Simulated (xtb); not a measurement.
# CH6GeS2Si (SMILES [CH2]1S[SiH2][S][GeH2]1) at GFN-FF

What is the energy change on altering one bond length of CH6GeS2Si at GFN-FF? 

Program for the calculation: xtb 6.7.1.

19 further runs of the same task are left out: 19 set aside as unsound or not needed.

**1. The system as given**

CH6GeS2Si has 11 atoms, charge 0, and is taken as a singlet. As SMILES, `[CH2]1S[SiH2][S][GeH2]1`. Geometry: a GFN2-xTB relaxation, a rough one for these elements and not checked as a minimum. This is one conformer, not always the lowest.

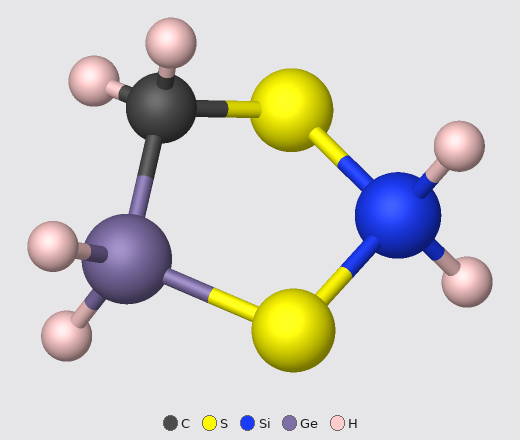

The structure, seen from a chosen angle (carbon dark grey, sulfur yellow, silicon blue, germanium purple, hydrogen pink).

**2. Energy and gradient at GFN-FF**

The input, in.coord:

```
$coord angs
     0.2530200     1.3633200     0.1528100  C
     1.2511600     0.5948200    -1.1676300  S
     1.0660600    -1.4772500    -0.6619200  Si
    -0.8017300    -1.7975400     0.3788200  S
    -1.3978700     0.3201200     0.5556300  Ge
     0.8807600     1.4569000     1.0394500  H
     0.0095200     2.3633500    -0.1981100  H
     1.0206600    -2.2062000    -1.9120200  H
     2.1164500    -1.8634800     0.2699800  H
    -1.8875000     0.6004600     1.9569000  H
    -2.5105200     0.6454800    -0.4139100  H
$end
```

On the command line:

```console
$ xtb in.coord --chrg 0 --uhf 0 --gff --grad -P 1 > run.log
```

The log of the run:

```text
* xtb version 6.7.1
[...]
         ::                     SUMMARY                     ::
         :::::::::::::::::::::::::::::::::::::::::::::::::::::
         :: total energy              -1.067653587467 Eh    ::
         :: gradient norm              0.036514909432 Eh/a0 ::
         ::.................................................::
         :: bond energy               -1.130650513132 Eh    ::
         :: angle energy               0.031421289880 Eh    ::
         :: torsion energy             0.002312072905 Eh    ::
         :: repulsion energy           0.052636625737 Eh    ::
         :: electrostat energy        -0.015028630561 Eh    ::
         :: dispersion energy         -0.008316190835 Eh    ::
         :: HB energy                  0.000000000000 Eh    ::
         :: XB energy                  0.000000000000 Eh    ::
         :: bonded atm energy         -0.000028241461 Eh    ::
         :: external energy            0.000000000000 Eh    ::
         :: add. restraining           0.000000000000 Eh    ::
         :: total charge               0.000000000000 e     ::
[...]
molecular dipole:
                 x           y           z       tot (Debye)
 q only:       -0.099       0.262       0.192       0.863
           -------------------------------------------------
          | TOTAL ENERGY               -1.067653587467 Eh   |
          | GRADIENT NORM               0.036514909432 Eh/α |
           -------------------------------------------------
########################################################################
[WARNING] Runtime exception occurred
-1- gfnff_setup: Could not read topology file.
########################################################################
[...]
```

Standard error:

```text
normal termination of xtb
```

It took 0.013 s on 1 thread of Arm Neoverse V2, shared host.

**3. The distorted shape**

The input, .CHRG:

```
0
```

The input, .UHF:

```
0
```

The input, mol.xyz:

```xyz
11

C      0.15888     1.34929     0.01985
S      1.15702     0.58079    -1.30059
Si     0.97192    -1.49128    -0.79488
S     -0.89586    -1.81157     0.24586
Ge    -1.49200     0.30609     0.42267
H      0.88076     1.45690     1.03945
H     -0.08462     2.34932    -0.33107
H      0.92652    -2.22023    -2.04498
H      2.02232    -1.87751     0.13702
H     -1.98164     0.58643     1.82394
H     -2.60466     0.63145    -0.54687
```

On the command line:

```console
$ xtb --gfnff --grad -- mol.xyz | tee xtb.out
```

The log of the run:

```text
* xtb version 6.7.1
[...]
         ::                     SUMMARY                     ::
         :::::::::::::::::::::::::::::::::::::::::::::::::::::
         :: total energy              -1.053826373415 Eh    ::
         :: gradient norm              0.117105108990 Eh/a0 ::
         ::.................................................::
         :: bond energy               -1.111520300144 Eh    ::
         :: angle energy               0.031407200954 Eh    ::
         :: torsion energy             0.002268338550 Eh    ::
         :: repulsion energy           0.047306663255 Eh    ::
         :: electrostat energy        -0.014939874777 Eh    ::
         :: dispersion energy         -0.008330002615 Eh    ::
         :: HB energy                  0.000000000000 Eh    ::
         :: XB energy                  0.000000000000 Eh    ::
         :: bonded atm energy         -0.000018398639 Eh    ::
         :: external energy            0.000000000000 Eh    ::
         :: add. restraining           0.000000000000 Eh    ::
         :: total charge              -0.000000000000 e     ::
[...]
molecular dipole:
                 x           y           z       tot (Debye)
 q only:       -0.100       0.259       0.190       0.855
           -------------------------------------------------
          | TOTAL ENERGY               -1.053826373415 Eh   |
          | GRADIENT NORM               0.117105108990 Eh/α |
           -------------------------------------------------
########################################################################
[WARNING] Runtime exception occurred
-1- gfnff_setup: Could not read topology file.
########################################################################
[...]
```

Standard error:

```text
normal termination of xtb
```

It took 0.013 s on 1 thread of Arm Neoverse V2, shared host.

**4. What came out**

At GFN-FF:

```
                                                         quantity          value
                      first shape: steric energy (arbitrary zero)    -1.06765 Eh
                 first shape: dipole moment (from atomic charges)         0.86 D
                                   first shape: dispersion energy  -21.83 kJ/mol
                            first shape: largest force on an atom     0.922 eV/Å
                  distorted shape: steric energy (arbitrary zero)    -1.05383 Eh
             distorted shape: dipole moment (from atomic charges)         0.85 D
                               distorted shape: dispersion energy  -21.87 kJ/mol
                        distorted shape: largest force on an atom     4.340 eV/Å
energy change with the C1–H6 bond stretched from 1.090 to 1.254 Å       0.376 eV
```

**Reading.** With the C1–H6 bond stretched from 1.090 to 1.254 Å the energy rises by 0.38 eV (36.3 kJ/mol). The first shape isn't relaxed at this level, so the change isn't measured from a minimum. The largest force (first shape) is 0.92 eV/Å: the shape isn't a stationary point for this species at this level.
